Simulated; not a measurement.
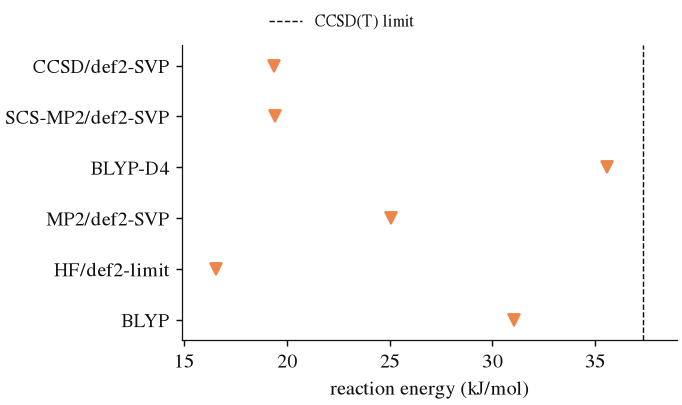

Electronic reaction energy of CH₅ClOSi (OC[SiH2]Cl) + CH₅BO (CBO) → C₂H₇BO₂ (CBOCO) + SiH₃Cl ([SiH3]Cl) (SMILES in brackets) at several levels (functionals in def2-TZVPP unless a basis is named), isolated molecules at PBE0-D4 triple-zeta geometries, minima by their frequencies, no zero-point or thermal terms. The line is frozen-core CCSD(T) at the basis limit (MP2 extrapolated from triple and quadruple zeta, plus CCSD(T) less MP2 in a smaller set). No dispersion term is added to BLYP. The distance of CCSD/def2-SVP, SCS-MP2/def2-SVP and MP2/def2-SVP to the limit includes basis error. The limit lies 5.3 kJ/mol from CCSD(T)/def2-TZVPP, so the line itself is uncertain by a part of that.

Which level comes closest to the line (CCSD(T) limit), and which misses most?

Closest BLYP-D4 (35.5 kJ/mol), against 37.3 kJ/mol; farthest HF/def2-limit (16.5 kJ/mol).

What do zero-point energy and temperature add?

Zero-point change −3.0 kJ/mol; at 298.15 K and 1 bar the CCSD(T) limit plus thermal terms gives an enthalpy of reaction of 34.0 and a free energy of 36.8 kJ/mol (harmonic PBE0-D4 modes, ideal gas).

Note: one conformer of each flexible molecule.
